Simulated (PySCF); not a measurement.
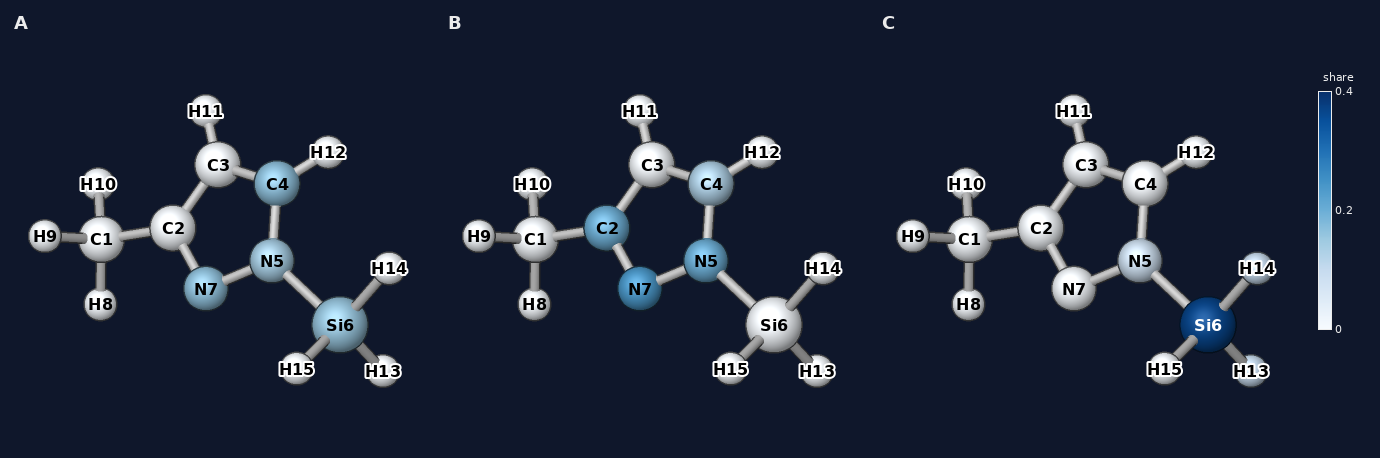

Each panel colours the atoms by their Löwdin share in one orbital (up to four of the largest shares; other atoms are shown as zero). Geometry: a distorted geometry made from a computed GFN2-xTB structure, not a minimum. Level of theory: ωB97X-D/def2-SVPD (PySCF 2.14.0).

The panels show the HOMO, LUMO, LUMO+1, in some order. Which is which?

A: LUMO, 1.59 eV; C4 0.16, N7 0.16, Si6 0.15, N5 0.14
B: HOMO, −8.78 eV; N7 0.24, N5 0.20, C2 0.20, C4 0.13
C: LUMO+1, 1.88 eV; Si6 0.37, H13 0.10, H14 0.09, N5 0.08

The TDDFT wB97X-D/def2-SVPD run behind this (15 atoms in its input) took 52 s (wall time) on one thread (processor not recorded).
